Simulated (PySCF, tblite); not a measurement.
**C6H11BN2O: geometry, infrared bands and NMR shifts**

Aim: predict the infrared bands and NMR shifts of C6H11BN2O (`CNB1CC=CC(=O)N1C`).

The runs use tblite 0.8.0 and PySCF 2.14.0, with density-fitted response routines of our own; the level of theory stands in each step. All values are computed, except where a source is named. Atoms are numbered from 0 throughout.

### 1 The molecule as given

21 atoms, charge 0, multiplicity 1; geometry from: force field or distance geometry start.

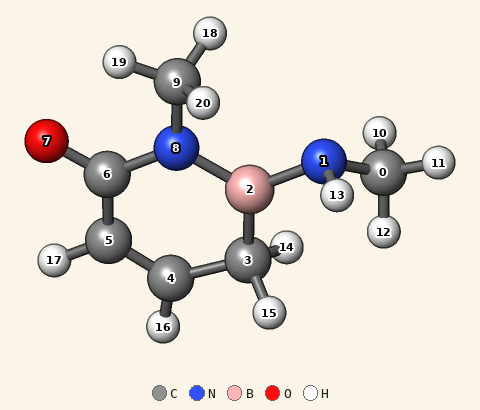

The starting geometry (carbon grey, nitrogen blue, boron pink, oxygen red, hydrogen white), atoms numbered.

### 2 Relaxing the molecule with GFN2-xTB

What the job is given:

```
{"job": {"kind": "relax", "xc": "GFN2-xTB", "basis": "xTB"}, "charge": 0, "multiplicity": 1}
C      2.604400     0.774400    -0.154600
N      1.375900     1.166300     0.484500
B      0.307300     0.131100     0.191100
C      0.681000    -1.384700     0.066700
C     -0.493600    -2.228100    -0.207300
C     -1.732000    -1.795400    -0.371600
C     -2.129900    -0.396700    -0.278700
O     -3.321500    -0.041200    -0.427600
N     -1.137400     0.581100     0.002800
C     -1.501100     2.002000     0.110900
H      2.573700     0.883200    -1.257900
H      3.418500     1.420700     0.224900
H      2.863800    -0.255500     0.128100
H      1.551400     1.169100     1.522400
H      1.458500    -1.466300    -0.715200
H      1.117800    -1.783400     1.037500
H     -0.342500    -3.305200    -0.311500
H     -2.514900    -2.540900    -0.584100
H     -1.017700     2.621200    -0.680600
H     -2.599400     2.163500     0.083600
H     -1.171400     2.301800     1.135900
```

Run with:

```bash
OMP_NUM_THREADS=1 python probes_run.py task.json out
```

The driver reads the jobs from task.json and runs them one after another.

Log:

```text
step      E/eV     max force
  0    -805.47528    3.023
  1    -805.78367    2.723
  2    -805.89740    1.068
  3    -805.97716    0.769
  4    -806.06504    0.549
  5    -806.09576    0.542
  6    -806.16697    0.564
  7    -806.20204    0.691
  8    -806.24167    0.423
  9    -806.27390    0.429
 10    -806.30046    0.483
 11    -806.33359    0.550
 12    -806.37882    0.815
 13    -806.43345    0.744
 14    -806.47821    1.239
 15    -806.48469    1.946
 16    -806.55502    0.695
 17    -806.57968    0.514
 18    -806.61741    0.486
 19    -806.65265    0.507
 20    -806.67368    0.332
 21    -806.69907    0.335
 22    -806.72317    0.687
 23    -806.74222    0.311
 24    -806.76375    0.275
 25    -806.78009    0.227
 26    -806.78788    0.220
 27    -806.80097    0.199
 28    -806.81012    0.201
 29    -806.81757    0.215
 30    -806.82399    0.207
 31    -806.83150    0.195
 32    -806.83958    0.187
 33    -806.84782    0.182
 34    -806.85567    0.165
 35    -806.86304    0.209
 36    -806.86918    0.221
 37    -806.87424    0.186
 38    -806.87904    0.149
 39    -806.88350    0.142
 40    -806.88737    0.145
 41    -806.89118    0.159
 42    -806.89473    0.156
 43    -806.89850    0.132
 44    -806.90173    0.092
 45    -806.90370    0.080
 46    -806.90499    0.081
 47    -806.90623    0.074
 48    -806.90773    0.065
 49    -806.90881    0.066
 50    -806.90946    0.072
 51    -806.90996    0.075
 52    -806.91049    0.058
 53    -806.91092    0.040
 54    -806.91119    0.043
 55    -806.91138    0.040
 56    -806.91164    0.034
 57    -806.91202    0.043
 58    -806.91248    0.049
 59    -806.91294    0.045
 60    -806.91340    0.049
 61    -806.91390    0.051
 62    -806.91445    0.049
 63    -806.91495    0.041
 64    -806.91537    0.047
 65    -806.91576    0.045
 66    -806.91620    0.045
 67    -806.91661    0.039
 68    -806.91692    0.034
 69    -806.91712    0.034
 70    -806.91729    0.029
 71    -806.91747    0.028
 72    -806.91765    0.027
 73    -806.91782    0.026
 74    -806.91803    0.031
 75    -806.91832    0.032
 76    -806.91866    0.039
 77    -806.91900    0.040
 78    -806.91931    0.047
 79    -806.91961    0.048
 80    -806.91991    0.043
 81    -806.92020    0.037
 82    -806.92050    0.038
 83    -806.92080    0.032
 84    -806.92107    0.031
 85    -806.92131    0.027
 86    -806.92151    0.026
 87    -806.92168    0.029
 88    -806.92184    0.026
 89    -806.92199    0.023
 90    -806.92215    0.028
 91    -806.92233    0.029
 92    -806.92251    0.028
 93    -806.92267    0.035
 94    -806.92282    0.026
 95    -806.92294    0.021
 96    -806.92304    0.026
 97    -806.92313    0.026
 98    -806.92324    0.025
 99    -806.92339    0.024
100    -806.92357    0.031
101    -806.92373    0.030
102    -806.92386    0.027
103    -806.92397    0.030
104    -806.92413    0.025
105    -806.92435    0.031
106    -806.92451    0.034
107    -806.92463    0.030
108    -806.92476    0.034
109    -806.92498    0.035
110    -806.92537    0.059
111    -806.92589    0.092
112    -806.92638    0.091
113    -806.92697    0.055
114    -806.92726    0.036
115    -806.92748    0.037
116    -806.92768    0.050
117    -806.92789    0.041
118    -806.92810    0.034
119    -806.92827    0.044
120    -806.92841    0.034
121    -806.92856    0.032
122    -806.92875    0.051
123    -806.92890    0.034
124    -806.92903    0.030
125    -806.92915    0.020
126    -806.92923    0.019
127    -806.92931    0.017
128    -806.92936    0.024
129    -806.92937    0.024
130    -806.92941    0.009
```

Relaxation path: (not every step is listed)

| step | energy from step 0 (eV) | largest force (eV/Å) |
| --- | --- | --- |
| 0 | 0.0000 | 3.0230 |
| 1 | -0.3084 | 2.7231 |
| 2 | -0.4221 | 1.0684 |
| 3 | -0.5019 | 0.7693 |
| 4 | -0.5898 | 0.5487 |
| 5 | -0.6205 | 0.5418 |
| 6 | -0.6917 | 0.5643 |
| 7 | -0.7268 | 0.6915 |
| 8 | -0.7664 | 0.4234 |
| 19 | -1.1774 | 0.5066 |
| 30 | -1.3487 | 0.2065 |
| 41 | -1.4159 | 0.1591 |
| 52 | -1.4352 | 0.0576 |
| 63 | -1.4397 | 0.0413 |
| 74 | -1.4428 | 0.0314 |
| 85 | -1.4460 | 0.0267 |
| 96 | -1.4478 | 0.0263 |
| 107 | -1.4493 | 0.0304 |
| 118 | -1.4528 | 0.0339 |
| 125 | -1.4539 | 0.0201 |
| 126 | -1.4539 | 0.0188 |
| 127 | -1.4540 | 0.0173 |
| 128 | -1.4541 | 0.0242 |
| 129 | -1.4541 | 0.0242 |
| 130 | -1.4541 | 0.0088 |

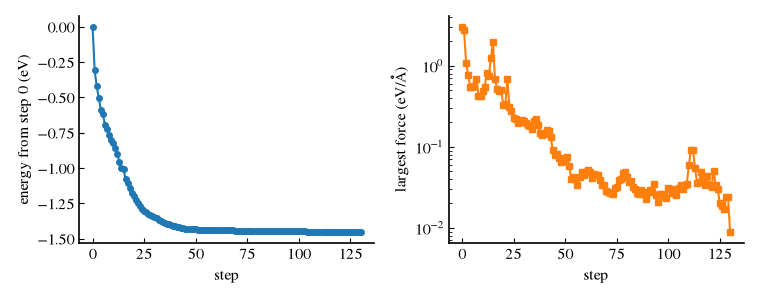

Energy and largest force along the relaxation.

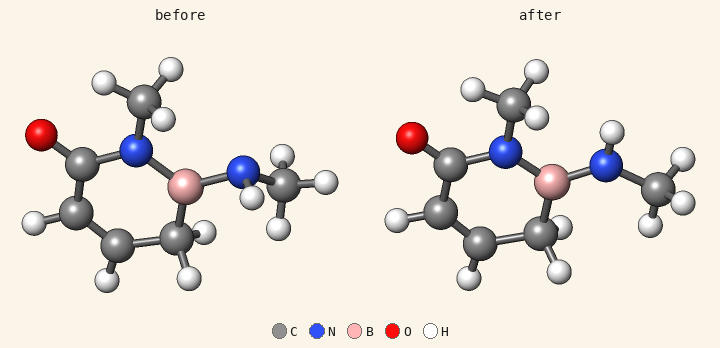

The geometry before (left) and after (right).

Close pairs (by a distance rule), those that changed most:

| bond | before (Å) | after (Å) | change (Å) |
| --- | --- | --- | --- |
| N1–B2 | 1.516 | 1.393 | -0.123 |
| B2–N8 | 1.525 | 1.439 | -0.086 |
| N1–H13 | 1.053 | 1.009 | -0.044 |
| C6–N8 | 1.421 | 1.378 | -0.043 |
| C3–H15 | 1.137 | 1.095 | -0.041 |
| C6–O7 | 1.252 | 1.221 | -0.032 |
| C9–H20 | 1.118 | 1.091 | -0.026 |
| B2–C3 | 1.566 | 1.591 | +0.025 |

The final coordinates are the input of the step that follows.

### 3 Vibrational analysis with GFN2-xTB

What the job is given:

```
{"job": {"kind": "ir", "xc": "GFN2-xTB", "basis": "xTB"}, "charge": 0, "multiplicity": 1}
C      2.752178     0.809544     0.132612
N      1.323294     1.019789     0.126177
B      0.312144     0.068034     0.016360
C      0.634342    -1.483134    -0.129083
C     -0.593901    -2.314471    -0.240224
C     -1.818142    -1.800386    -0.227995
C     -2.128645    -0.368869    -0.096046
O     -3.284472     0.023638    -0.096177
N     -1.061937     0.494611     0.030519
C     -1.410989     1.898234     0.174792
H      3.225260     1.318442    -0.712662
H      3.196170     1.195358     1.054977
H      2.970222    -0.252102     0.061079
H      1.089120     1.997244     0.210238
H      1.257230    -1.678795    -1.008516
H      1.220116    -1.852527     0.719444
H     -0.457843    -3.385497    -0.334746
H     -2.696091    -2.424180    -0.313804
H     -1.019503     2.480241    -0.661504
H     -2.498458     1.975716     0.181660
H     -1.019018     2.296054     1.112427
```

Log:

```text
mode    cm-1     km/mol
  1      66.0      1.62
  2      81.0      2.84
  3      95.0      0.16
  4     141.1      0.54
  5     182.8      0.35
  6     188.3      0.14
  7     233.4      1.62
  8     307.2      5.54
  9     331.9      0.03
 10     397.4      2.92
 11     411.5     20.78
 12     428.9      1.26
 13     452.0      1.33
 14     561.7      5.09
 15     621.7     40.59
 16     626.3     69.54
 17     645.7      0.52
 18     768.2      7.66
 19     785.1    110.30
 20     842.3      0.36
 21     901.0      5.75
 22     936.7      0.87
 23    1003.9     21.75
 24    1057.8     29.73
 25    1071.2     46.66
 26    1102.9      1.09
 27    1112.1      1.90
 28    1114.9     17.59
 29    1118.1      1.97
 30    1123.3     71.53
 31    1182.8      4.26
 32    1275.1     11.41
 33    1288.9     89.93
 34    1304.1    178.13
 35    1330.6    111.04
 36    1353.4    106.71
 37    1391.9     14.51
 38    1414.3     20.08
 39    1444.2     37.40
 40    1468.3    276.68
 41    1475.6      9.18
 42    1483.7      2.06
 43    1484.5      4.75
 44    1505.4    127.12
 45    1682.0    282.20
 46    1701.2    296.36
 47    2919.7     30.49
 48    2934.6     45.90
 49    2950.6     36.38
 50    2958.9     71.99
 51    2968.4     43.50
 52    2980.6     37.95
 53    3009.6      9.76
 54    3030.0     57.06
 55    3056.5     20.04
 56    3090.6     29.61
 57    3454.8      0.91
```

The strongest bands and the atoms that carry them (share of the mass-weighted mode):

| cm⁻¹ | km/mol | atoms |
| --- | --- | --- |
| 785 | 110.3 | C6 27 %, C3 15 %, C5 10 %, B2 10 % |
| 1304 | 178.1 | N8 45 %, B2 13 %, C6 10 % |
| 1331 | 111.0 | H13 29 %, B2 24 %, C3 17 % |
| 1353 | 106.7 | H16 28 %, C5 21 %, C4 16 %, H17 14 % |
| 1468 | 276.7 | N1 26 %, B2 23 %, H11 15 %, H10 14 % |
| 1505 | 127.1 | H10 31 %, H11 31 %, N1 15 % |
| 1682 | 282.2 | C6 50 %, O7 30 %, C4 11 % |
| 1701 | 296.4 | C5 40 %, C4 38 %, C6 14 % |

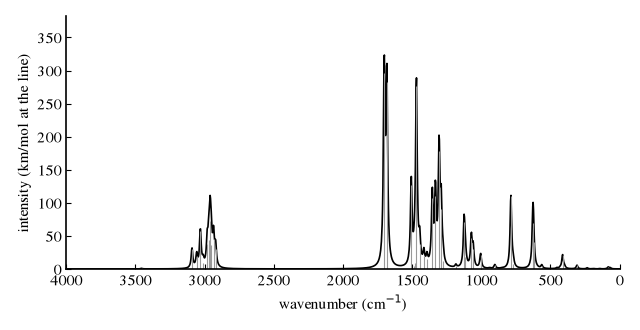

The infrared spectrum from these modes, unscaled. Lines are broadened to a width of 14 cm⁻¹ (Lorentzian).

### 4 Shielding tensors: PBE0/pcSseg-1

Settings changed since step 3:

```diff
@@ -1,2 +1,2 @@
-{"job": {"kind": "ir", "xc": "GFN2-xTB", "basis": "xTB"}, "charge": 0, "multiplicity": 1}
+{"job": {"kind": "nmr", "xc": "PBE0", "basis": "pcSseg-1"}, "charge": 0, "multiplicity": 1}
 C      2.752178     0.809544     0.132612
```

Method: GIAO PBE0/pcSseg-1 NMR shielding, non-relativistic, gas phase.

Log:

```text
coarse grid: 17632 points
cycle   1  E = -444.1380737559  dE =  1.648e+00  |g| = 8.690e-01  |ddm| = 4.132e+00
cycle   2  E = -443.7188998756  dE =  4.192e-01  |g| = 1.695e+00  |ddm| = 2.460e+00
cycle   3  E = -444.2791917110  dE = -5.603e-01  |g| = 2.653e-01  |ddm| = 1.923e+00
cycle   4  E = -444.2946019589  dE = -1.541e-02  |g| = 7.416e-02  |ddm| = 2.871e-01
cycle   5  E = -444.2956315898  dE = -1.030e-03  |g| = 2.755e-02  |ddm| = 6.664e-02
cycle   6  E = -444.2957942743  dE = -1.627e-04  |g| = 6.558e-03  |ddm| = 2.449e-02
cycle   7  E = -444.2958030986  dE = -8.824e-06  |g| = 2.398e-03  |ddm| = 6.560e-03
final grid: 170744 points
cycle   8  E = -444.3597343459  dE = -4.206e-05  |g| = 1.523e-02  |ddm| = 4.594e-02
cycle   9  E = -444.3596193912  dE =  1.150e-04  |g| = 2.883e-02  |ddm| = 3.375e-02
cycle  10  E = -444.3597800100  dE = -1.606e-04  |g| = 3.418e-03  |ddm| = 2.409e-02
cycle  11  E = -444.3597824113  dE = -2.401e-06  |g| = 3.955e-04  |ddm| = 2.672e-03
cycle  12  E = -444.3597824335  dE = -2.221e-08  |g| = 2.476e-04  |ddm| = 4.587e-04
cycle  13  E = -444.3597824477  dE = -1.427e-08  |g| = 4.047e-05  |ddm| = 2.124e-04
cycle  14  E = -444.3597824481  dE = -3.146e-10  |g| = 2.227e-05  |ddm| = 5.633e-05
converged SCF energy = -444.3597824481

GIAO shielding tensors (ppm)
atom      isotropic    diamagn.    paramagn.     s11        s22        s33       span
  0 C      154.324     242.789     -88.464    131.500    146.324    185.149     53.649
  1 N      178.963     325.202    -146.239    119.323    205.437    212.129     92.806
  2 B       71.206     195.890    -124.684     45.519     63.373    104.727     59.208
  3 C      170.490     257.168     -86.678    142.912    178.259    190.297     47.385
  4 C       37.016     255.526    -218.510    -85.511     35.206    161.353    246.864
  5 C       53.153     253.548    -200.394    -49.374     72.340    136.495    185.868
  6 C       16.485     243.814    -227.329    -77.736     27.784     99.408    177.143
  7 O     -121.230     399.520    -520.751   -463.798   -229.425    329.533    793.331
  8 N      116.452     333.346    -216.894     19.510    134.392    195.455    175.945
  9 C      161.553     246.367     -84.814    134.913    164.468    185.278     50.365
 10 H       28.707      27.578       1.129     23.741     26.527     35.853     12.112
 11 H       28.713      27.537       1.176     23.729     26.582     35.828     12.099
 12 H       28.774      29.756      -0.982     23.723     29.797     32.801      9.078
 13 H       28.769      35.956      -7.187     19.386     31.386     35.535     16.149
 14 H       29.921      32.628      -2.707     24.908     29.618     35.238     10.330
 15 H       29.915      32.606      -2.691     24.914     29.614     35.216     10.302
 16 H       24.834      29.544      -4.710     22.407     23.835     28.259      5.851
 17 H       25.470      29.426      -3.956     23.061     24.659     28.690      5.629
 18 H       29.541      31.071      -1.530     24.921     27.660     36.041     11.120
 19 H       26.366      30.612      -4.246     20.442     27.361     31.294     10.852
 20 H       29.557      31.155      -1.598     24.918     27.834     35.918     11.000
```

Wall time 74 s (1 thread of Intel Xeon Platinum 8259CL at 2.50GHz, shared host); peak memory 1.1 GiB.

The references, computed at this level on geometries of the same kind, shield at (ppm): 1H TMS 31.72, 13C TMS 186.9, 15N NH3 267.7, 17O H2O 336.1, 11B BF3·OEt2 100.1. Their shielding less the atom's gives the shift. The references are single molecules in the gas phase, so shifts against H2O, NH3, PH3, H3PO4 or CFCl3 are not on the usual liquid scales and can be off by tens of ppm. Atoms listed in one row are averaged.

| atoms | environment | σ (ppm) | δ (ppm) | δ scaled to CDCl3 |
| --- | --- | --- | --- | --- |
| C6 | amide carbonyl carbon | 16.5 | 170.4 | 164.4 |
| C4 | β carbon of a C=C–C=O unit | 37.0 | 149.9 | 144.4 |
| C5 | α carbon of a C=C–C=O unit | 53.2 | 133.8 | 128.6 |
| C0 | methyl carbon bonded to N | 154.3 | 32.6 | 29.9 |
| C9 | methyl carbon bonded to N | 161.6 | 25.4 | 22.8 |
| C3 | allylic sp3 CH2 bonded to B | 170.5 | 16.4 | 14.1 |
| H16 | hydrogen on a β carbon of a C=C–C=O unit | 24.83 | 6.88 | 6.59 |
| H17 | hydrogen on an α carbon of a C=C–C=O unit | 25.47 | 6.25 | 5.99 |
| H18, H19, H20 | hydrogen on a methyl carbon bonded to N | 28.49 | 3.23 | 3.15 |
| H10, H11, H12 | hydrogen on a methyl carbon bonded to N | 28.73 | 2.99 | 2.92 |
| H13 | hydrogen on a nitrogen bonded to C, B | 28.77 | 2.95 | – |
| H14, H15 | hydrogen on an allylic sp3 CH2 bonded to B | 29.92 | 1.80 | 1.80 |
| N8 | amide-type nitrogen | 116.5 | 151.3 | – |
| N1 | nitrogen bonded to C, B, H | 179.0 | 88.8 | – |
| B2 | boron bonded to C, 2 N, in a 6-membered ring | 71.2 | 28.9 | – |
| O7 | amide-type carbonyl oxygen | -121.2 | 457.3 | – |

The scaled column applies a straight-line fit of computed shieldings to shifts measured in CDCl3 (root-mean-square error 0.16 ppm for H, 1.9 ppm for C).

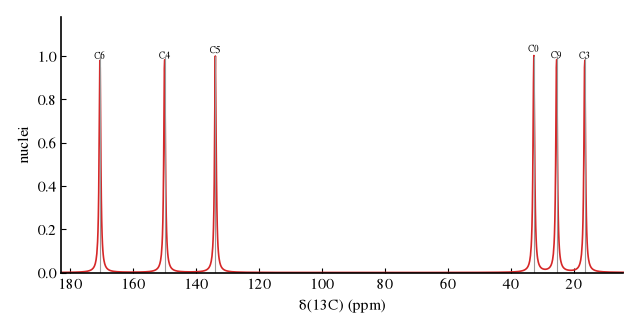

13C lines at the computed shifts, without couplings. Lines are broadened to a width of 0.62 ppm (Lorentzian).

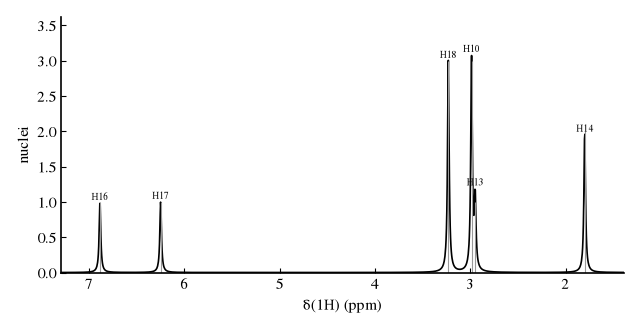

1H lines at the computed shifts, without couplings. Lines are broadened to a width of 0.02 ppm (Lorentzian).

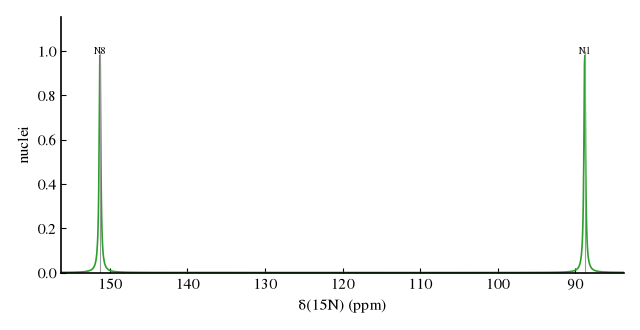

15N lines at the computed shifts, without couplings. Lines are broadened to a width of 0.25 ppm (Lorentzian).

Charges from the same density, by scheme (e):

| atoms | Mulliken | IAO | Hirshfeld | ESP fit |
| --- | --- | --- | --- | --- |
| C0 | -0.10 | -0.29 | -0.06 | -0.13 |
| N1 | -0.54 | -0.39 | -0.18 | -0.51 |
| B2 | 0.68 | 0.28 | 0.18 | 0.42 |
| C3 | -0.48 | -0.42 | -0.14 | -0.40 |
| C4 | -0.07 | -0.09 | -0.02 | 0.04 |
| C5 | -0.18 | -0.22 | -0.07 | -0.56 |
| C6 | 0.51 | 0.42 | 0.17 | 0.81 |
| O7 | -0.44 | -0.49 | -0.28 | -0.59 |
| N8 | -0.69 | -0.25 | -0.10 | -0.29 |
| C9 | -0.11 | -0.32 | -0.07 | -0.35 |

Mulliken charges:

C0 -0.10; N1 -0.54; B2 0.68; C3 -0.48; C4 -0.07; C5 -0.18; C6 0.51; O7 -0.44; N8 -0.69; C9 -0.11; H10 0.12; H11 0.11; H12 0.12; H13 0.19; H14 0.15; H15 0.15; H16 0.10; H17 0.10; H18 0.11; H19 0.15; H20 0.11

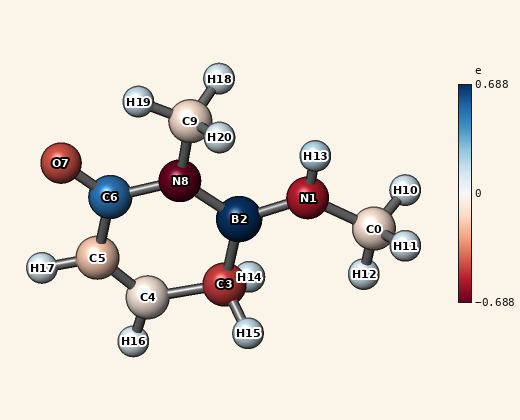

Mulliken charges, as colours on the atoms.

Mayer bond orders: C0–N1 0.98, N1–B2 1.26, B2–C3 0.92, C3–C4 1.09, C4–C5 1.83, C5–C6 1.07, C6–O7 1.87, C6–N8 1.07, N8–C9 0.95, N8–B2 1.02.

Ring of atoms B2, C3, C4, C5, C6, N8: NICS(0) 1.8, NICS(1) -1.2, NICS(1)zz 1.9 ppm (means of both faces).

The fields below are evaluated on a grid from the run's orbitals.

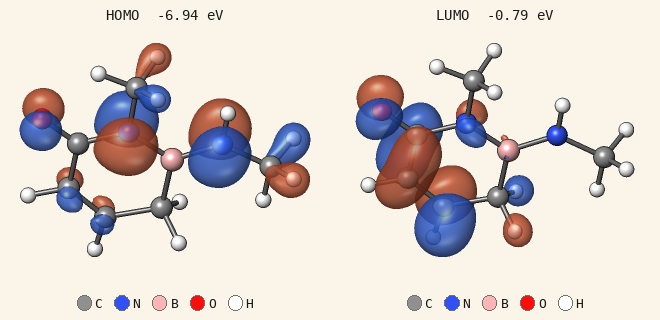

PBE0/pcSseg-1 orbitals near the gap, drawn at the value that encloses 70 % of each; the two colours are the two signs.

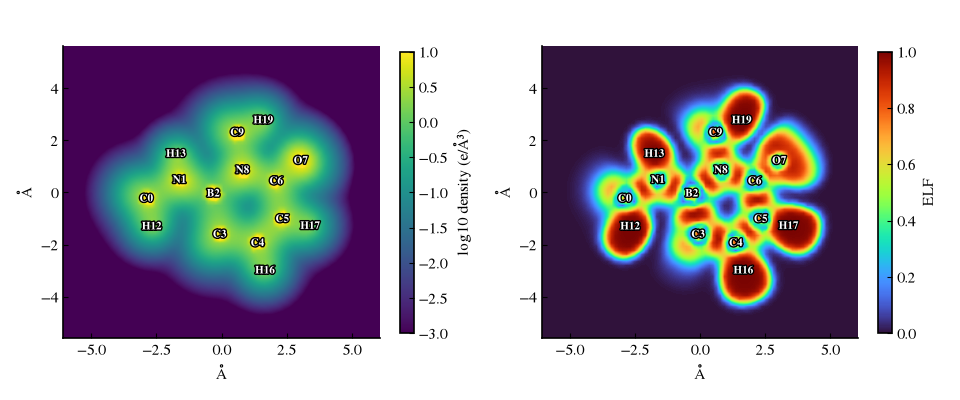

Density (left) and ELF (right) in a plane through or near 15 of the atoms.

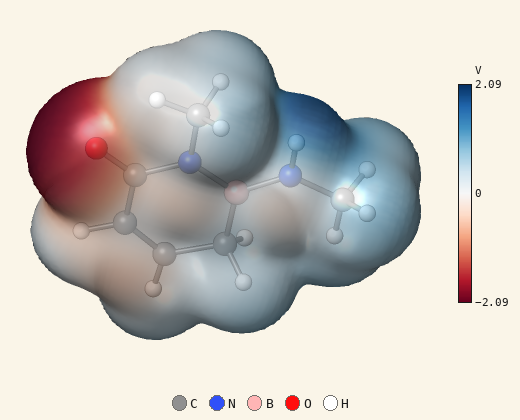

Electrostatic potential on the surface of density 0.002 e/bohr³; red is low, blue high. It runs from -2.09 V near O7 to 1.63 V near H13.

### 5 Outcome

| quantity | value |
| --- | --- |
| strongest single infrared mode (GFN2-xTB) | 1701 cm⁻¹, 296 km/mol |
| zero-point energy (GFN2-xTB) | 107.0 kcal/mol |
| 13C shifts against TMS (PBE0/pcSseg-1) | 170.4, 149.9, 133.8, 32.6, 25.4, 16.4 ppm |
| 1H shifts against TMS (PBE0/pcSseg-1, means over atoms taken as alike) | 6.88, 6.25, 3.23, 2.99, 2.95, 1.80 ppm |
| 15N shifts against NH3 (PBE0/pcSseg-1) | 151.3, 88.8 ppm |
| 11B shifts against BF3·OEt2 (PBE0/pcSseg-1) | 28.9 ppm |
| 17O shifts against H2O (PBE0/pcSseg-1) | 457.3 ppm |
| surface potential, least and greatest | -2.09 V and 1.63 V |

Over 130 steps the energy fell by 1.454 eV; of the close pairs, N1–B2 changed most, 1.516 to 1.393 Å. No mode is imaginary among the 57: a minimum at this level. The strongest single mode, at 1701 cm⁻¹, moves mainly C5 and C4. Unscaled tight-binding wavenumbers are off by several per cent, some by more. Its intensities can rank the bands wrongly. C6 (amide carbonyl carbon) lies farthest downfield among carbon, at 170.4 ppm; it is a carbonyl in resonance with an O or N lone pair, the region of acids, esters and amides. The most deshielded hydrogen is H16 (hydrogen on a β carbon of a C=C–C=O unit), at 6.88 ppm: attached to an sp2 carbon and in the plane of the double bond. At PBE0/pcSseg-1: The largest span, 793 ppm, is at O7, where the paramagnetic term is -521 ppm. By nearest atom (PBE0/pcSseg-1), the HOMO sits on N1, N8 about 30 % each; O7 9 % and the LUMO on C4 26 %; C5, C6 about 17 % each.
